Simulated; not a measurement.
# C$_{3}$H$_{9}$P: geometry relaxation

System: C$_{3}$H$_{9}$P, SMILES CP(C)C.
Method: wB97X-V/def2-SVP, RKS.

The geometry comes from this level: PBE0-D4/def2-TZVP. Figures and captions count atoms from 1; the log counts them from 0 in places.

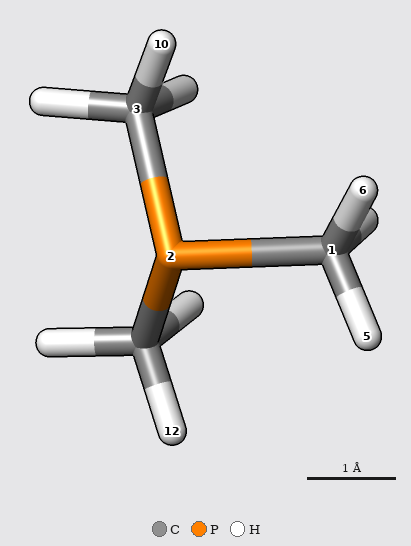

Figure 1. The structure as given in the input (stick view, seen at a tilt; atoms are numbered from 1 in the order of the input). Bond lengths as drawn: C–H 1.09 Å and C–P 1.84 Å.

Results in brief:

- outcome: converged
- total energy: −460.813126 hartree
- basis functions: 105
- largest force: 0.009 eV/Å
- SCF solution under orbital rotations: stable
- dipole moment: 1.22 D
- hardware: 1 thread of Arm Neoverse V1, 24 GiB of memory available, shared host
- wall time: 74 s
- peak memory: 0.33 GiB

Input:
```yaml
crystal:
  periodic: [false, false, false]
  atoms:
    - {symbol: C, position_ang: [-0.507790, 1.424650, -0.580040]}
    - {symbol: P, position_ang: [0.643680, -0.007310, -0.657580]}
    - {symbol: C, position_ang: [1.189840, -0.047290, 1.098130]}
    - {symbol: C, position_ang: [-0.581430, -1.378500, -0.620880]}
    - {symbol: H, position_ang: [-1.049120, 1.509250, -1.524840]}
    - {symbol: H, position_ang: [0.063540, 2.345260, -0.442500]}
    - {symbol: H, position_ang: [-1.231580, 1.332100, 0.235540]}
    - {symbol: H, position_ang: [0.346870, -0.034330, 1.795870]}
    - {symbol: H, position_ang: [1.781570, -0.947920, 1.275770]}
    - {symbol: H, position_ang: [1.829630, 0.814300, 1.301040]}
    - {symbol: H, position_ang: [-0.059240, -2.331710, -0.513300]}
    - {symbol: H, position_ang: [-1.127530, -1.405300, -1.566340]}
    - {symbol: H, position_ang: [-1.298440, -1.273200, 0.199130]}
basis:
  gaussian:
    orbitals: def2-SVP
hamiltonian:
  xc: {name: wB97X-V}
relax: {}
```

Launch command:
```bash
dft run molecule.yaml --threads 1 --pin off --max-ram 3480MiB --events-out events.jsonl --progress --plain --runs-dir runs
```

Log:
```
The last accepted step is kept in runs//last_step.txt (removed where the run ends without a failure and the disk answers)
Functional definition: wB97X-V
  name "wB97X-V"
  parameter omega = 0.3/bohr
  parameter cx = 0.167
  parameter cx1 = 0.603
  parameter cx2 = 1.194
  parameter css0 = 0.556
  parameter css1 = -0.257
  parameter cos0 = 1.219
  parameter cos1 = -1.850
  parameter b = 6.0
  parameter c = 0.01
  exchange = spin_sum(e_x_unif_sr(omega)*poly(b97_u_x, 1 - cx, cx1, cx2)) + cx*exact_x_sr(omega) + exact_x_lr(omega)
  correlation = spin_sum(e_c_pw_same_spin*poly(b97_u_same, css0, css1))
      + integral(e_c_pw_opposite_spin*poly(b97_u_opposite, cos0, cos1)) + vv10(b, c)
1166 factors; integrals over basis functions are off by at most 3.2e-4 eV
390 factors; integrals over basis functions are off by at most 3.7e-7 eV
mean field evaluation 1: about -12535.7326 eV, gradient 3.9e1 eV
mean field evaluation 2: about -12537.7210 eV, gradient 2.6e1 eV
mean field evaluation 4: about -12539.3248 eV, gradient 4.3e-1 eV
mean field evaluation 8: about -12539.3421 eV, gradient 2.1e-2 eV
mean field evaluation 16: about -12539.3421 eV, gradient 2.7e-5 eV
mean field -12539.34213069 eV, -460.8123238316 hartree, gradient 2.7e-5 eV, S^2 0.000000; 0 other end points of the search recorded, 0 dependent functions left out
the calculation of the forces begins
reference -12539.34212900 eV, -460.8123237693 hartree; 21, 21 occupied and 84, 84 virtual orbitals, 1166 factors
relax step   1: F+E_penalty+E_count = -12539.34213069 eV  Δ(F+E_penalty+E_count) = +0.000e0 eV  max|allowed force component| = 3.213e-1 eV/Å  Δτ_max = 0.0000 Å  (25 SCF iters, accepted)
these checks for a lower state are left out or cut short: starts, cluster_reference, orbital_swaps, neighbouring_geometries, increment
1166 factors; integrals over basis functions are off by at most 3.3e-4 eV
390 factors; integrals over basis functions are off by at most 3.8e-7 eV
mean field -12539.36177047 eV, -460.8130455801 hartree, gradient 2.7e-5 eV, S^2 0.000000; 0 other end points of the search recorded, 0 dependent functions left out
the calculation of the forces begins
reference -12539.36176876 eV, -460.8130455174 hartree; 21, 21 occupied and 84, 84 virtual orbitals, 1166 factors
relax step   2: F+E_penalty+E_count = -12539.36177047 eV  Δ(F+E_penalty+E_count) = -1.964e-2 eV  max|allowed force component| = 1.571e-1 eV/Å  Δτ_max = 0.0153 Å  (25 SCF iters, accepted)
these checks for a lower state are left out or cut short: starts, cluster_reference, orbital_swaps, neighbouring_geometries, increment
1166 factors; integrals over basis functions are off by at most 3.3e-4 eV
390 factors; integrals over basis functions are off by at most 3.8e-7 eV
mean field -12539.36235468 eV, -460.8130670494 hartree, gradient 2.8e-5 eV, S^2 0.000000; 0 other end points of the search recorded, 0 dependent functions left out
the calculation of the forces begins
reference -12539.36235298 eV, -460.8130669868 hartree; 21, 21 occupied and 84, 84 virtual orbitals, 1166 factors
relax step   3: F+E_penalty+E_count = -12539.36235468 eV  Δ(F+E_penalty+E_count) = -5.842e-4 eV  max|allowed force component| = 8.420e-2 eV/Å  Δτ_max = 0.0218 Å  (25 SCF iters, accepted)
these checks for a lower state are left out or cut short: starts, cluster_reference, orbital_swaps, neighbouring_geometries, increment
1166 factors; integrals over basis functions are off by at most 3.3e-4 eV
390 factors; integrals over basis functions are off by at most 3.8e-7 eV
mean field -12539.36396162 eV, -460.8131261034 hartree, gradient 2.7e-5 eV, S^2 0.000000; 0 other end points of the search recorded, 0 dependent functions left out
the calculation of the forces begins
reference -12539.36395991 eV, -460.8131260407 hartree; 21, 21 occupied and 84, 84 virtual orbitals, 1166 factors
relax step   4: F+E_penalty+E_count = -12539.36396162 eV  Δ(F+E_penalty+E_count) = -1.607e-3 eV  max|allowed force component| = 6.253e-3 eV/Å  Δτ_max = 0.0152 Å  (25 SCF iters, accepted)
1166 factors; integrals over basis functions are off by at most 3.3e-4 eV
390 factors; integrals over basis functions are off by at most 3.8e-7 eV
mean field evaluation 32: about -12539.3480 eV, gradient 5.9e-2 eV
```

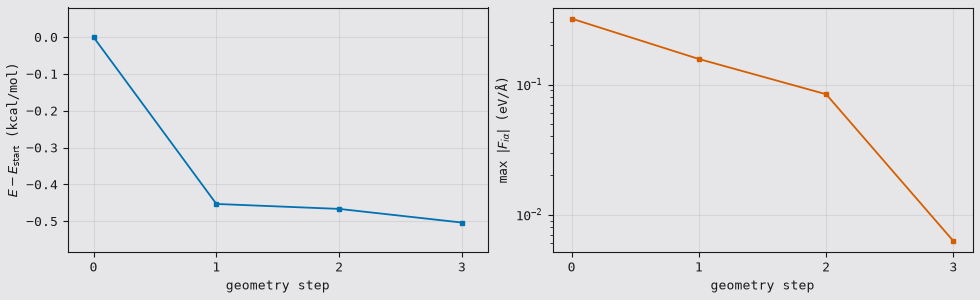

Figure 2. Progress of the relaxation, step by step (the first geometry is step 0 here and step 1 in the log).

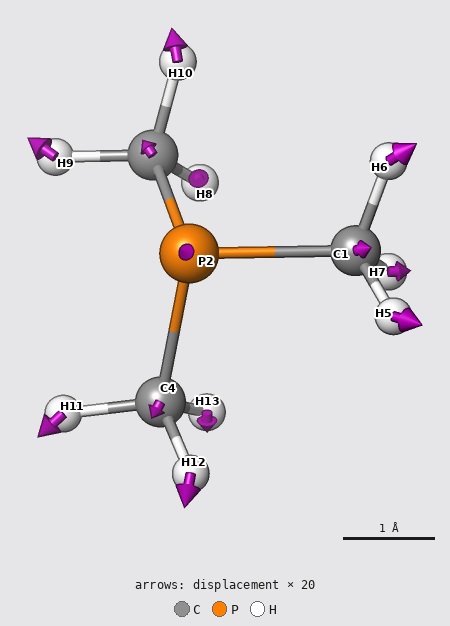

Figure 3. The starting structure with the displacements as pink arrows, magnified 20 times (ball-and-stick view, seen at an oblique angle). The two geometries are laid on each other by the best rigid fit. Over 3 geometry steps the energy falls by 0.50 kcal/mol. The largest force component goes from 0.32 to 0.0063 eV/Å. The largest moves after the best rigid fit, 0.020 Å, are those of H6, H9 and H12. By element the largest moves are H 0.020 Å, C 0.011 Å, P 0.010 Å. Among the contacts that change: C1–P2 1.839 → 1.852 Å, C1–H5 1.092 → 1.102 Å. (Atoms are counted from 1 in the order of the input.)

```
mean field -12539.36396162 eV, -460.8131261034 hartree, gradient 2.7e-5 eV, S^2 0.000000; 1 other end points of the search recorded, 0 dependent functions left out
the calculation of the forces begins
reference -12539.36395991 eV, -460.8131260407 hartree; 21, 21 occupied and 84, 84 virtual orbitals, 1166 factors
Total energy: -12539.36395991 eV, -460.8131260407 hartree
Atom 0 at    -0.510283     1.434106    -0.584547 Å, force    -0.001051    -0.002859     0.003637 eV/Å
Atom 1 at     0.650406    -0.007361    -0.664481 Å, force     0.006136    -0.000100    -0.006253 eV/Å
Atom 2 at     1.198511    -0.047746     1.104540 Å, force    -0.004694    -0.000003     0.000038 eV/Å
Atom 3 at    -0.584554    -1.387531    -0.625913 Å, force    -0.001215     0.002992     0.003405 eV/Å
Atom 4 at    -1.059334     1.521662    -1.536528 Å, force     0.000622    -0.002653    -0.002025 eV/Å
Atom 5 at     0.063495     2.365262    -0.446235 Å, force     0.003213    -0.000697     0.000445 eV/Å
Atom 6 at    -1.240231     1.341615     0.238774 Å, force    -0.002967     0.001466     0.001911 eV/Å
Atom 7 at     0.348335    -0.035427     1.809017 Å, force    -0.001232    -0.000020     0.003605 eV/Å
Atom 8 at     1.796571    -0.955716     1.287074 Å, force    -0.000030    -0.001933    -0.002718 eV/Å
Atom 9 at     1.843850     0.821427     1.313035 Å, force     0.000056     0.002129    -0.002618 eV/Å
Atom 10 at    -0.060681    -2.351308    -0.515976 Å, force     0.003320     0.000482     0.000585 eV/Å
Atom 11 at    -1.137139    -1.417758    -1.579402 Å, force     0.000863     0.002570    -0.001879 eV/Å
Atom 12 at    -1.308946    -1.281225     0.200642 Å, force    -0.003020    -0.001374     0.001868 eV/Å
Dipole moment:    -0.176989     0.002023     0.180804 e Å
```

Trajectory as extended XYZ (Å, eV, eV/Å), 4 frames, from step=1 to step=4:
```
13
Properties=species:S:1:pos:R:3:forces:R:3 step=1 energy=-12539.34213
C    -0.5078    1.4246   -0.5800    0.0738  -0.1101   0.0095
P     0.6437   -0.0073   -0.6576    0.2590  -0.0026  -0.2649
C     1.1898   -0.0473    1.0981   -0.0570   0.0034  -0.1200
C    -0.5814   -1.3785   -0.6209    0.0796   0.1053   0.0125
H    -1.0491    1.5092   -1.5248   -0.1849   0.0440  -0.3039
H     0.0635    2.3453   -0.4425    0.1714   0.3117   0.0425
H    -1.2316    1.3321    0.2355   -0.2340  -0.0143   0.2520
H     0.3469   -0.0343    1.7959   -0.2541   0.0035   0.2322
H     1.7816   -0.9479    1.2758    0.1984  -0.2890   0.0756
H     1.8296    0.8143    1.3010    0.2135   0.2755   0.0838
H    -0.0592   -2.3317   -0.5133    0.1546  -0.3213   0.0328
H    -1.1275   -1.4053   -1.5663   -0.1873  -0.0250  -0.3047
H    -1.2984   -1.2732    0.1991   -0.2330   0.0190   0.2526
13
Properties=species:S:1:pos:R:3:forces:R:3 step=2 energy=-12539.36177
C    -0.5100    1.4322   -0.5835   -0.0189  -0.0076   0.0257
P     0.6439   -0.0073   -0.6578    0.1537  -0.0015  -0.1571
C     1.1966   -0.0476    1.1035   -0.0286   0.0003   0.0162
C    -0.5841   -1.3858   -0.6247   -0.0187   0.0079   0.0259
H    -1.0553    1.5185   -1.5347   -0.0448   0.0071  -0.0772
H     0.0646    2.3599   -0.4463    0.0464   0.0757   0.0113
H    -1.2403    1.3433    0.2367   -0.0630   0.0020   0.0633
H     0.3508   -0.0350    1.8095   -0.0614   0.0007   0.0649
H     1.7937   -0.9536    1.2830    0.0486  -0.0738   0.0150
H     1.8414    0.8194    1.3087    0.0523   0.0707   0.0171
H    -0.0592   -2.3462   -0.5167    0.0424  -0.0783   0.0091
H    -1.1336   -1.4144   -1.5770   -0.0450  -0.0025  -0.0774
H    -1.3084   -1.2834    0.1992   -0.0631  -0.0006   0.0633
13
Properties=species:S:1:pos:R:3:forces:R:3 step=3 energy=-12539.36235
C    -0.5078    1.4290   -0.5833    0.0653  -0.0257  -0.0472
P     0.6592   -0.0075   -0.6734   -0.0821   0.0005   0.0842
C     1.1950   -0.0475    1.1000    0.0352   0.0001  -0.0772
C    -0.5818   -1.3827   -0.6244    0.0668   0.0239  -0.0465
H    -1.0599    1.5187   -1.5310   -0.0348   0.0063  -0.0620
H     0.0607    2.3606   -0.4421    0.0372   0.0603   0.0078
H    -1.2326    1.3285    0.2403   -0.0511  -0.0129   0.0627
H     0.3409   -0.0346    1.7958   -0.0673   0.0010   0.0466
H     1.7900   -0.9541    1.2875    0.0395  -0.0582   0.0114
H     1.8377    0.8200    1.3132    0.0426   0.0557   0.0131
H    -0.0631   -2.3468   -0.5124    0.0340  -0.0623   0.0061
H    -1.1381   -1.4146   -1.5734   -0.0349  -0.0025  -0.0621
H    -1.3001   -1.2691    0.2032   -0.0504   0.0138   0.0631
13
Properties=species:S:1:pos:R:3:forces:R:3 step=4 energy=-12539.36396
C    -0.5103    1.4341   -0.5845   -0.0011  -0.0029   0.0036
P     0.6504   -0.0074   -0.6645    0.0061  -0.0001  -0.0063
C     1.1985   -0.0477    1.1045   -0.0047   0.0000   0.0000
C    -0.5846   -1.3875   -0.6259   -0.0012   0.0030   0.0034
H    -1.0593    1.5217   -1.5365    0.0006  -0.0027  -0.0020
H     0.0635    2.3653   -0.4462    0.0032  -0.0007   0.0004
H    -1.2402    1.3416    0.2388   -0.0030   0.0015   0.0019
H     0.3483   -0.0354    1.8090   -0.0012   0.0000   0.0036
H     1.7966   -0.9557    1.2871    0.0000  -0.0019  -0.0027
H     1.8438    0.8214    1.3130    0.0001   0.0021  -0.0026
H    -0.0607   -2.3513   -0.5160    0.0033   0.0005   0.0006
H    -1.1371   -1.4178   -1.5794    0.0009   0.0026  -0.0019
H    -1.3089   -1.2812    0.2006   -0.0030  -0.0014   0.0019
```

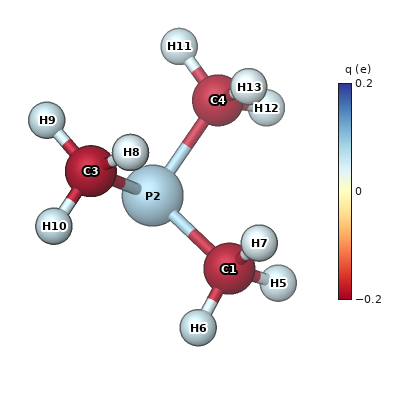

Figure 4. Mulliken charges, as the colour of each atom (ball-and-stick view, seen at a tilt; atoms are numbered from 1 in the order of the input). By element: C −0.19, P +0.09 and H +0.04 to +0.06 e.
